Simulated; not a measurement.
# GaH$_{6}$O$_{3}$P: what the fields show

Input

```
crystal:
  periodic: [false, false, false]
  atoms:
    - {symbol: O, position_ang: [-1.777244, 0.351677, 1.087567]}
    - {symbol: Ga, position_ang: [-0.221226, -0.481746, 0.728024]}
    - {symbol: O, position_ang: [1.211875, -0.084010, 1.744297]}
    - {symbol: O, position_ang: [-0.286195, -2.103383, -0.053736]}
    - {symbol: P, position_ang: [0.432600, 0.885778, -1.355224]}
    - {symbol: H, position_ang: [-1.725670, 0.896459, 1.875462]}
    - {symbol: H, position_ang: [1.801270, -0.833075, 1.852677]}
    - {symbol: H, position_ang: [-1.183691, -2.431308, -0.138640]}
    - {symbol: H, position_ang: [0.683725, 2.265413, -1.214217]}
    - {symbol: H, position_ang: [1.596465, 0.531641, -2.066798]}
    - {symbol: H, position_ang: [-0.466610, 0.945352, -2.438812]}
basis:
  gaussian: {orbitals: def2-TZVPP}
hamiltonian: {xc: pbe0, dispersion: d4}
output: {orbitals: {seedname: orbitals}}
```

Run with:

```sh
dft run in.yaml --threads 8 --pin off --events-out ev --progress --plain --max-ram 20889MiB
```

Geometry: PBE0-D4/def2-TZVP.

The calculation used RKS PBE0-D4/def2-TZVPP.

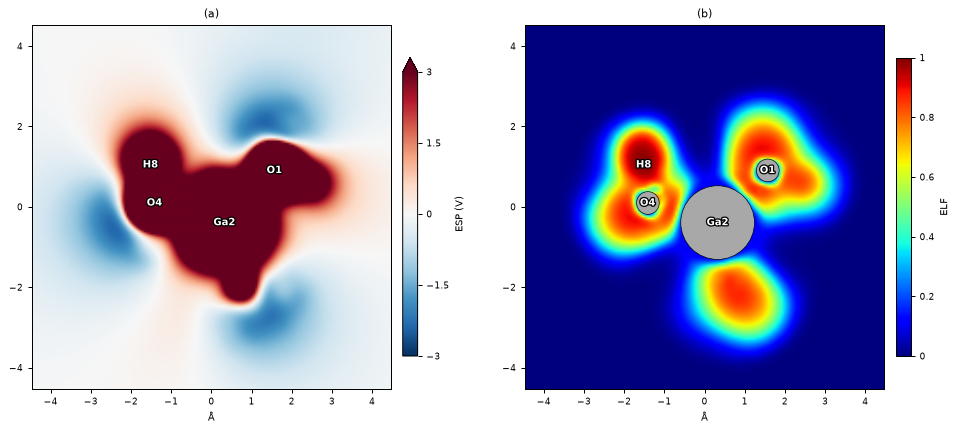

Figure 1. (a) molecular electrostatic potential; (b) electron localisation function on the plane of atoms O1, Ga2 and O4. Grey discs cover the atomic cores in the ELF map.

> What do the fields say about this system?

The plane passes through O, Ga and H nuclei.
Ga–O (1.80 Å): the ELF peaks at about 0.85 in the valence shell of O, 0.6 Å from its nucleus, and is about 0.25 at the midpoint.
O–H (0.96 Å): the ELF climbs to about 1 towards the hydrogen, as it does in any bond to H (an ordinary covalent bond to hydrogen).
The ELF also peaks beside O3, O4 and O1, away from the bonds: lone-pair regions.
In this plane, outside the dense part of the molecule, the potential is most negative (−2.4 V) near O1 and O4.

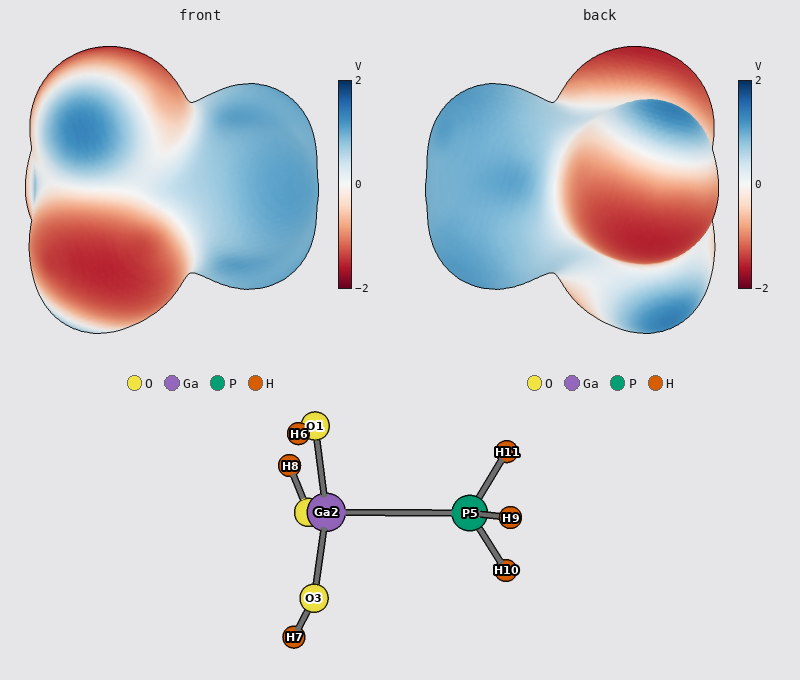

Figure 2. The molecular electrostatic potential painted on the density surface at 0.001 e/bohr³, seen from the front and from behind; red is negative and blue positive. The bare structure is drawn below in the same view.

> Where is the surface potential most negative and most positive?

The most negative region (about −1.5 V) lies over O1, O3 and O4, the most positive (about +1.3 V) over H6, H7 and H8.

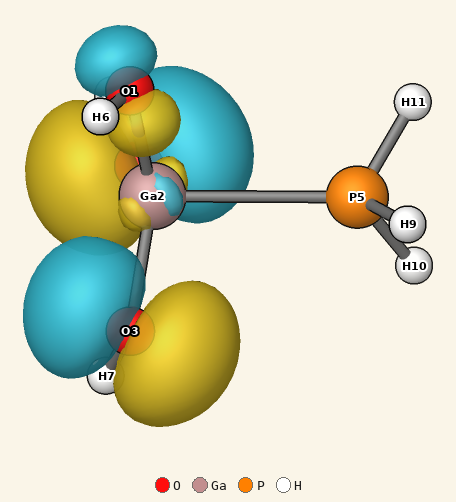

Figure 3. The HOMO−1 at ±0.1 Å⁻³ᐟ² (yellow and cyan are the two phases), seen across its widest extent.

> Where does this orbital lie, and at what energy?

By Hirshfeld shares it lies mainly on O4 (about 40 %), O3 (about 40 %) and Ga2 (about 10 %); largely a combination of lone pairs on O4 and O3. It is one of a degenerate set, so its orientation is arbitrary. Its energy is −8.15 eV.

Timing: a run of the PBE0-D4/def2-TZVPP single point behind this (11 atoms in its input) needed 8.5 s of wall time on 8 threads of AMD EPYC. The host was shared with other jobs. The program was a development build.
